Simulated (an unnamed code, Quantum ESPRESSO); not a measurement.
## LaScSe3 (invented, perovskite type): band edges in two programs

Aim: do two plane-wave programs agree on the gap, masses and deformation potentials of LaScSe3 (invented, perovskite type)?

Program: Quantum ESPRESSO 7.5 and the unnamed code. Level of theory: DFT PBE, scalar-relativistic, plane waves, GBRV ultrasoft pseudopotentials, in the first sound run; inputs show where later runs differ. Results are calculated unless marked as measured.

## (1) The starting structure

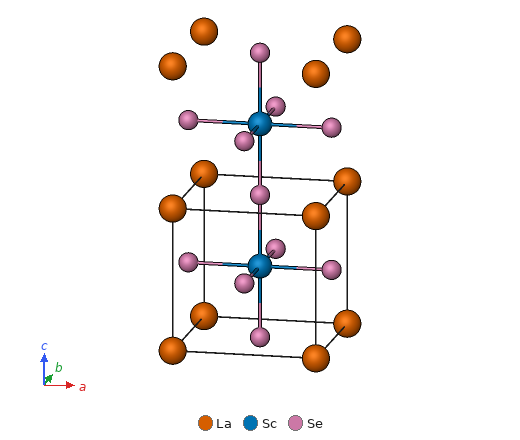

The starting structure, seen slightly off an axis (lanthanum orange, scandium blue, selenium pink). 1×1×2 cells are drawn. Some periodic images of atoms are drawn too.

## (2) Ground state, Quantum ESPRESSO

The self-consistent density of the unstrained cell, on which its band runs build.

scf.in

```
 &control
    calculation='scf',
    prefix='x',
    outdir='./tmp',
    pseudo_dir='./pseudo',
    tprnfor=.true.,
    tstress=.true.,
 /
 &system
    ibrav=0,
    nat=5,
    ntyp=3,
    ecutwfc=40.0,
    ecutrho=240.0,
    occupations='fixed',
    nbnd=22,
 /
 &electrons
    conv_thr=1.0d-12,
    mixing_beta=0.7,
    electron_maxstep=100,
 /
ATOMIC_SPECIES
 La    138.9055  La.upf
 Sc     44.9559  Sc.upf
 Se     78.9710  Se.upf
CELL_PARAMETERS angstrom
     5.116655053    0.000000000    0.000000000
     0.000000000    5.116655053    0.000000000
     0.000000000    0.000000000    5.116655053
ATOMIC_POSITIONS crystal
 La     0.000000000   0.000000000   0.000000000
 Sc     0.500000000   0.500000000   0.500000000
 Se     0.500000000   0.500000000   0.000000000
 Se     0.500000000   0.000000000   0.500000000
 Se     0.000000000   0.500000000   0.500000000
K_POINTS automatic
 6 6 6 0 0 0
```

On the command line:

```
OMP_NUM_THREADS=1 mpirun -n 4 pw.x -nk 4 -in scf.in > scf.out
```

Output:

```text
Program PWSCF v.7.5

     This program is part of the open-source Quantum ESPRESSO suite
     for quantum simulation of materials; please cite
         "P. Giannozzi et al., J. Phys.:Condens. Matter 21 395502 (2009);
         "P. Giannozzi et al., J. Phys.:Condens. Matter 29 465901 (2017);
         "P. Giannozzi et al., J. Chem. Phys. 152 154105 (2020);
     in publications or presentations arising from this work. More details at

     Message from routine setup:
     using ibrav=0 with symmetry is DISCOURAGED, use correct ibrav instead

     G-vector sticks info
     --------------------
     sticks:   dense  smooth     PW     G-vecs:    dense   smooth      PW
     Sum        1781    1201    349                56667    31031    4945

     Using Slab Decomposition

     bravais-lattice index     =            0
     lattice parameter (alat)  =       9.6691  a.u.
     unit-cell volume          =     903.9721 (a.u.)^3
     number of atoms/cell      =            5
     number of atomic types    =            3
     number of electrons       =        40.00
     number of Kohn-Sham states=           22
     kinetic-energy cutoff     =      40.0000  Ry
     charge density cutoff     =     240.0000  Ry
     scf convergence threshold =      1.0E-12
     mixing beta               =       0.7000
     number of iterations used =            8  plain     mixing
     Exchange-correlation= SLA  PW   PBE  PBE
                           (   1   4   3   4   0   0   0)

     celldm(1)=   9.669077  celldm(2)=   0.000000  celldm(3)=   0.000000
     celldm(4)=   0.000000  celldm(5)=   0.000000  celldm(6)=   0.000000

     crystal axes: (cart. coord. in units of alat)
               a(1) = (   1.000000   0.000000   0.000000 )
               a(2) = (   0.000000   1.000000   0.000000 )
               a(3) = (   0.000000   0.000000   1.000000 )

     reciprocal axes: (cart. coord. in units 2 pi/alat)
               b(1) = (  1.000000  0.000000  0.000000 )
               b(2) = (  0.000000  1.000000  0.000000 )
               b(3) = (  0.000000  0.000000  1.000000 )

     PseudoPot. # 1 for La read from file:
     ./pseudo/La.upf
     Pseudo is Ultrasoft + core correction, Zval = 11.0
     Using radial grid of  995 points,  8 beta functions with:
                l(1) =   0
                l(2) =   0
                l(3) =   1
                l(4) =   1
                l(5) =   2
                l(6) =   2
                l(7) =   3
                l(8) =   3
     Q(r) pseudized with  8 coefficients,  rinner =    1.700   1.700   1.700
                                                       1.700   1.700   1.700
                                                       1.700

     PseudoPot. # 2 for Sc read from file:
     ./pseudo/Sc.upf
     Pseudo is Ultrasoft + core correction, Zval = 11.0
     Using radial grid of  849 points,  6 beta functions with:
                l(1) =   0
                l(2) =   0
                l(3) =   1
                l(4) =   1
                l(5) =   2
                l(6) =   2
     Q(r) pseudized with  6 coefficients,  rinner =    1.200   1.200   1.200
                                                       1.200   1.200

     PseudoPot. # 3 for Se read from file:
     ./pseudo/Se.upf
     Pseudo is Ultrasoft + core correction, Zval =  6.0
     Using radial grid of  877 points,  6 beta functions with:
                l(1) =   0
                l(2) =   0
                l(3) =   1
                l(4) =   1
                l(5) =   2
                l(6) =   2
     Q(r) pseudized with  8 coefficients,  rinner =    1.300   1.300   1.300
                                                       1.300   1.300

     atomic species   valence    mass     pseudopotential
     La               11.00   138.90550     La( 1.00)
     Sc               11.00    44.95590     Sc( 1.00)
     Se                6.00    78.97100     Se( 1.00)

     48 Sym. Ops., with inversion, found

   Cartesian axes

     site n.     atom                  positions (alat units)
         1        La     tau(   1) = (   0.0000000   0.0000000   0.0000000  )
         2        Sc     tau(   2) = (   0.5000000   0.5000000   0.5000000  )
         3        Se     tau(   3) = (   0.5000000   0.5000000   0.0000000  )
         4        Se     tau(   4) = (   0.5000000   0.0000000   0.5000000  )
         5        Se     tau(   5) = (   0.0000000   0.5000000   0.5000000  )

     number of k points=    20
                       cart. coord. in units 2pi/alat
        k(    1) = (   0.0000000   0.0000000   0.0000000), wk =   0.0092593
        k(    2) = (   0.0000000   0.0000000   0.1666667), wk =   0.0555556
        k(    3) = (   0.0000000   0.0000000   0.3333333), wk =   0.0555556
        k(    4) = (   0.0000000   0.0000000  -0.5000000), wk =   0.0277778
        k(    5) = (   0.0000000   0.1666667   0.1666667), wk =   0.1111111
        k(    6) = (   0.0000000   0.1666667   0.3333333), wk =   0.2222222
        k(    7) = (   0.0000000   0.1666667  -0.5000000), wk =   0.1111111
        k(    8) = (   0.0000000   0.3333333   0.3333333), wk =   0.1111111
        k(    9) = (   0.0000000   0.3333333  -0.5000000), wk =   0.1111111
        k(   10) = (   0.0000000  -0.5000000  -0.5000000), wk =   0.0277778
        k(   11) = (   0.1666667   0.1666667   0.1666667), wk =   0.0740741
        k(   12) = (   0.1666667   0.1666667   0.3333333), wk =   0.2222222
        k(   13) = (   0.1666667   0.1666667  -0.5000000), wk =   0.1111111
        k(   14) = (   0.1666667   0.3333333   0.3333333), wk =   0.2222222
        k(   15) = (   0.1666667   0.3333333  -0.5000000), wk =   0.2222222
        k(   16) = (   0.1666667  -0.5000000  -0.5000000), wk =   0.0555556
        k(   17) = (   0.3333333   0.3333333   0.3333333), wk =   0.0740741
        k(   18) = (   0.3333333   0.3333333  -0.5000000), wk =   0.1111111
        k(   19) = (   0.3333333  -0.5000000  -0.5000000), wk =   0.0555556
        k(   20) = (  -0.5000000  -0.5000000  -0.5000000), wk =   0.0092593

     Dense  grid:    56667 G-vectors     FFT dimensions: (  48,  48,  48)

     Smooth grid:    31031 G-vectors     FFT dimensions: (  40,  40,  40)

     Initial potential from superposition of free atoms

     starting charge      39.9653, renormalised to      40.0000

     negative rho (up, down):  7.130E-02 0.000E+00
     Starting wfcs are   45 randomized atomic wfcs

     per-process dynamical memory:    59.6 Mb

     Self-consistent Calculation

     iteration #  1     ecut=    40.00 Ry     beta= 0.70
     Davidson diagonalization with overlap
     ethr =  1.00E-02,  avg # of iterations =  1.4

[...]
Davidson diagonalization with overlap
     ethr =  4.90E-12,  avg # of iterations =  4.8

[...]
total energy              =    -328.25840087 Ry
     estimated scf accuracy    <          1.9E-10 Ry

     iteration # 34     ecut=    40.00 Ry     beta= 0.70
     Davidson diagonalization with overlap
     ethr =  4.79E-13,  avg # of iterations =  6.3

     negative rho (up, down):  4.524E-02 0.000E+00

     total energy              =    -328.25840087 Ry
     estimated scf accuracy    <          2.7E-10 Ry

     iteration # 35     ecut=    40.00 Ry     beta= 0.70
     Davidson diagonalization with overlap
     ethr =  4.79E-13,  avg # of iterations =  1.4

     negative rho (up, down):  4.524E-02 0.000E+00

     total energy              =    -328.25840087 Ry
     estimated scf accuracy    <          1.8E-10 Ry

     iteration # 36     ecut=    40.00 Ry     beta= 0.70
     Davidson diagonalization with overlap
     ethr =  4.55E-13,  avg # of iterations =  4.9

     negative rho (up, down):  4.524E-02 0.000E+00

     total energy              =    -328.25840087 Ry
     estimated scf accuracy    <          1.3E-11 Ry

     iteration # 37     ecut=    40.00 Ry     beta= 0.70
     Davidson diagonalization with overlap
     ethr =  1.00E-13,  avg # of iterations =  4.3

     negative rho (up, down):  4.524E-02 0.000E+00

     total energy              =    -328.25840087 Ry
     estimated scf accuracy    <          1.5E-11 Ry

     iteration # 38     ecut=    40.00 Ry     beta= 0.70
     Davidson diagonalization with overlap
     ethr =  1.00E-13,  avg # of iterations =  1.0

     negative rho (up, down):  4.524E-02 0.000E+00

     total energy              =    -328.25840087 Ry
     estimated scf accuracy    <          1.0E-11 Ry

     iteration # 39     ecut=    40.00 Ry     beta= 0.70
     Davidson diagonalization with overlap
     ethr =  1.00E-13,  avg # of iterations =  3.9

     negative rho (up, down):  4.524E-02 0.000E+00

     End of self-consistent calculation

          k = 0.0000 0.0000 0.0000 (  3887 PWs)   bands (ev):

   -41.1269 -26.0525 -19.8166 -19.8166 -19.8166  -9.5371  -9.5371  -9.5371
    -5.0759  -3.8127  -3.8127   4.5387   4.5387   4.5387   6.6929   6.6929
     6.6929   7.8936   7.8936   7.8936   8.7497   8.7498

          k = 0.0000 0.0000 0.1667 (  3855 PWs)   bands (ev):

   -41.1270 -26.0522 -19.8185 -19.8165 -19.8165  -9.5519  -9.5359  -9.5359
    -4.9791  -3.8412  -3.8046   4.4585   4.5720   4.5720   6.3450   6.3770
     6.3770   7.0911   7.6837   7.6837   8.8008   8.9539

          k = 0.0000 0.0000 0.3333 (  3864 PWs)   bands (ev):

   -41.1270 -26.0517 -19.8222 -19.8163 -19.8163  -9.5810  -9.5337  -9.5337
    -4.7445  -3.9407  -3.7884   4.4375   4.6584   4.6584   5.8639   5.8840
     5.8910   5.8910   7.4311   7.4311   8.8810   9.0220

          k = 0.0000 0.0000-0.5000 (  3868 PWs)   bands (ev):

   -41.1270 -26.0515 -19.8241 -19.8162 -19.8162  -9.5953  -9.5325  -9.5325
    -4.5817  -4.0367  -3.7803   4.6166   4.7194   4.7194   5.2097   5.6737
     5.6737   5.6751   7.3306   7.3306   8.9064   9.0312

          k = 0.0000 0.1667 0.1667 (  3868 PWs)   bands (ev):

   -41.1270 -26.0520 -19.8184 -19.8184 -19.8164  -9.5525  -9.5473  -9.5348
    -4.8876  -3.8437  -3.8203   4.2317   4.6139   4.7745   5.6967   6.1554
     6.6576   6.7459   7.3939   7.4264   8.9728   9.0318

          k = 0.0000 0.1667 0.3333 (  3866 PWs)   bands (ev):

   -41.1270 -26.0515 -19.8221 -19.8182 -19.8162  -9.5776  -9.5457  -9.5325
    -4.6670  -3.9244  -3.8140   4.1350   4.7226   4.9282   5.0239   5.7583
     5.9281   6.6706   7.0496   7.0891   9.0303   9.0410

          k = 0.0000 0.1667-0.5000 (  3874 PWs)   bands (ev):

   -41.1270 -26.0513 -19.8240 -19.8181 -19.8161  -9.5909  -9.5439  -9.5314
    -4.5152  -4.0099  -3.8075   4.3104   4.5293   4.8021   4.9977   5.5595
     5.5951   6.6789   6.8874   6.9182   9.0352   9.0445

          k = 0.0000 0.3333 0.3333 (  3846 PWs)   bands (ev):

   -41.1270 -26.0511 -19.8219 -19.8219 -19.8160  -9.5726  -9.5675  -9.5302
    -4.4845  -3.9014  -3.8807   3.8747   4.3496   4.8944   5.1724   5.5081
     5.9495   6.3481   6.4979   7.4358   9.0417   9.0595

          k = 0.0000 0.3333-0.5000 (  3874 PWs)   bands (ev):

[...]
5.8523   6.2514   6.2570   7.5682   9.0421   9.0623

          k = 0.0000-0.5000-0.5000 (  3900 PWs)   bands (ev):

[...]
5.8571   5.9994   5.9994   7.9018   9.0464   9.0464

          k = 0.1667 0.1667 0.1667 (  3845 PWs)   bands (ev):

[...]
6.1684   6.9729   7.3458   7.3458   8.9857   8.9857

          k = 0.1667 0.1667 0.3333 (  3853 PWs)   bands (ev):

[...]
5.9573   6.8979   6.9137   7.1693   9.0230   9.0634

          k = 0.1667 0.1667-0.5000 (  3850 PWs)   bands (ev):

[...]
6.2064   6.4863   6.7934   7.0938   9.0316   9.0708

          k = 0.1667 0.3333 0.3333 (  3864 PWs)   bands (ev):

[...]
5.5124   6.8339   6.8664   7.4586   9.0434   9.0464

          k = 0.1667 0.3333-0.5000 (  3868 PWs)   bands (ev):

[...]
5.6890   6.6063   6.8332   7.5918   9.0444   9.0561

          k = 0.1667-0.5000-0.5000 (  3876 PWs)   bands (ev):

[...]
5.6688   6.6502   6.6502   7.9322   9.0498   9.0499

          k = 0.3333 0.3333 0.3333 (  3884 PWs)   bands (ev):

   -41.1271 -26.0504 -19.8217 -19.8217 -19.8217  -9.5648  -9.5589  -9.5589
    -4.2509  -3.9181  -3.9181   3.5273   4.3625   4.5083   4.5083   5.4049
     5.4049   7.2649   7.2649   7.6292   9.0489   9.0489

          k = 0.3333 0.3333-0.5000 (  3862 PWs)   bands (ev):

   -41.1271 -26.0501 -19.8235 -19.8216 -19.8216  -9.5710  -9.5596  -9.5561
    -4.1433  -3.9568  -3.9236   3.4256   4.1237   4.3582   4.5354   5.4190
     5.4444   7.3362   7.3963   7.7372   9.0529   9.0571

          k = 0.3333-0.5000-0.5000 (  3868 PWs)   bands (ev):

   -41.1271 -26.0499 -19.8235 -19.8235 -19.8215  -9.5673  -9.5673  -9.5550
    -4.0469  -3.9573  -3.9573   3.2348   4.0584   4.3672   4.3672   5.3996
     5.4598   7.5554   7.5554   7.9925   9.0595   9.0596

          k =-0.5000-0.5000-0.5000 (  3840 PWs)   bands (ev):

   -41.1271 -26.0497 -19.8233 -19.8233 -19.8233  -9.5639  -9.5639  -9.5639
    -3.9670  -3.9670  -3.9670   3.0142   4.2132   4.2132   4.2132   5.4056
     5.4056   8.0224   8.0224   8.0224   9.0659   9.0659

     highest occupied, lowest unoccupied level (ev):     8.0224    8.7497

!    total energy              =    -328.25840087 Ry
     estimated scf accuracy    <          4.0E-13 Ry

     The total energy is the sum of the following terms:
     one-electron contribution =     -56.07083508 Ry
     hartree contribution      =      43.28196185 Ry
     xc contribution           =    -151.89496537 Ry
     ewald contribution        =    -163.57456227 Ry

     convergence has been achieved in  39 iterations

     negative rho (up, down):  4.524E-02 0.000E+00

     Forces acting on atoms (cartesian axes, Ry/au):

     atom    1 type  1   force =     0.00000000    0.00000000    0.00000000
     atom    2 type  2   force =     0.00000000    0.00000000    0.00000000
     atom    3 type  3   force =     0.00000000    0.00000000    0.00000000
     atom    4 type  3   force =     0.00000000    0.00000000    0.00000000
     atom    5 type  3   force =     0.00000000    0.00000000    0.00000000

     Total force =     0.000000     Total SCF correction =     0.000000

     Computing stress (Cartesian axis) and pressure

     negative rho (up, down):  4.524E-02 0.000E+00
          total   stress  (Ry/bohr**3)                   (kbar)     P=       -0.38
  -0.00000260   0.00000000   0.00000000           -0.38        0.00        0.00
   0.00000000  -0.00000260   0.00000000            0.00       -0.38        0.00
   0.00000000   0.00000000  -0.00000260            0.00        0.00       -0.38

     Writing all to output data dir ./tmp/x.save/ :
     XML data file, charge density, pseudopotentials, collected wavefunctions

   JOB DONE.
```

Wall time 49 s (4 MPI ranks of Intel Xeon Platinum 8488C (Sapphire Rapids), shared host); peak memory 0.23 GiB.

This step gave:

* free energy: -4466.1831 eV
* energy per atom: -893.2366 eV
* volume per atom: 26.79 Å³
* pressure: -0.038 GPa
* gap on the ground-state mesh: 0.7273 eV

At this level the gap is 0.73 eV on the k-mesh of the self-consistent run, which can miss the band edges.

(Part 1 of 5 ends here.)

[Launcher and loader lines and one remark on files are left out of these logs.]

[Logs are printed without paths, hosts, clocks, repeated set-up lines and the standing remarks that a program may print on its own settings, such as how far it seeks lower states.]

[Hosts, paths, dates, database ids (printed as entryN), source tags and the programs' standing remarks are cut or masked in the printed files.]
